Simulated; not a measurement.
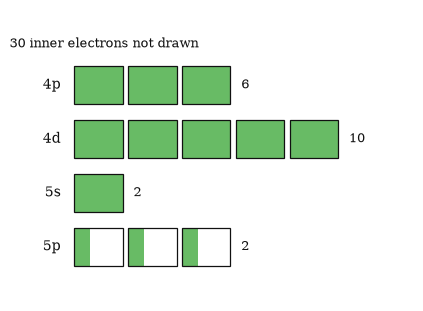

*The outer shells as the input fills them: a box for each of the 2l + 1 orbitals, shaded by the share of the shell that is filled, with the electron count at the right.*

# Atomic calculation, with input and output: In⁻

In⁻, configuration [Kr] 4d10 5s2 5p2. Level asked for: scalar-relativistic Kohn-Sham, PBEsol, spin-polarised, spherical densities, point nucleus (a radial solver).

## Input file
```
Z 49
configuration [Kr] 4d10 5s2 5p2
relativity scalar-relativistic
functional pbe_sol,pbe_sol
spin polarised
nucleus point
c 137.035999084
```

Energies in input and log are in hartree, lengths in bohr.

## Log
```
1s      1   1.0000       -1019.21339949
2s      1   1.0000        -152.44975248
2p      1   3.0000        -136.83555436
3s      1   1.0000         -28.76193309
3p      1   3.0000         -23.64953979
3d      1   5.0000         -15.70689829
4s      1   1.0000          -4.19760615
4p      1   3.0000          -2.67296525
4d      1   5.0000          -0.49014444
5s      1   1.0000          -0.13094908
5p      1   2.0000           0.00447844
1s      2   1.0000       -1019.21290382
2s      2   1.0000        -152.44972057
2p      2   3.0000        -136.83528615
3s      2   1.0000         -28.76158890
3p      2   3.0000         -23.64914709
3d      2   5.0000         -15.70658283
4s      2   1.0000          -4.19704878
4p      2   3.0000          -2.67230514
4d      2   5.0000          -0.48699465
5s      2   1.0000          -0.10250120
5p      2   0.0000          -0.11145570
Etot -5878.753281460654
Ekin 6125.983799798397
Encl -14199.991401565989
Eh 2351.7696695850195
Exc -156.51534927808194
err 0.5282263378209152
it 135
```

## What the run reported

```
                   quantity                      value
                    outcome              not converged
               total energy         −5878.7533 hartree
             kinetic energy          6125.9838 hartree
    electron–nucleus energy        −14199.9914 hartree
             Hartree energy          2351.7697 hartree
exchange–correlation energy        −156.515349 hartree
             SCF iterations                        135
                   hardware  1 CPU thread, shared host
                  wall time                      2.5 s
```

## Diagnosis

The run did not meet its convergence test in 135 iterations, so its last values are not results.
